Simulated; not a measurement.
The americium ion Am⁴²⁺; electrons: [Kr] 4d10 5s2 5p5 (high spin). The calculation used the in-house radial solver at this level: scalar-relativistic Kohn-Sham, r2SCAN, spin-polarised, spherical densities, finite nucleus.

```
Z 95
configuration [Kr] 4d10 5s2 5p5
relativity scalar-relativistic
functional r2scan,r2scan
spin polarised
nucleus finite rms 5.9048 fm
c 137.035999084
```

Wanted: the radial probability densities P² of 5p up, 4d up and 5s up, each times its occupation.

4d up: outer maximum at 0.295 bohr, ⟨r⟩ = 0.308 bohr, 1 node, eigenvalue −2509 eV; 5s up: outer maximum at 0.525 bohr, ⟨r⟩ = 0.520 bohr, 4 nodes, eigenvalue −1724 eV; 5p up: outer maximum at 0.561 bohr, ⟨r⟩ = 0.553 bohr, 3 nodes, eigenvalue −1552 eV.

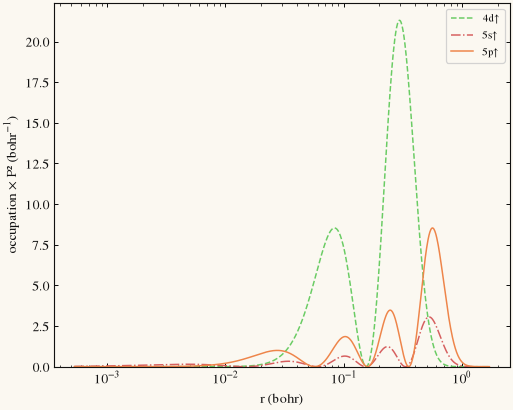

Time and hardware: the run behind this needed 0.19 s of wall time on one thread (processor not recorded).
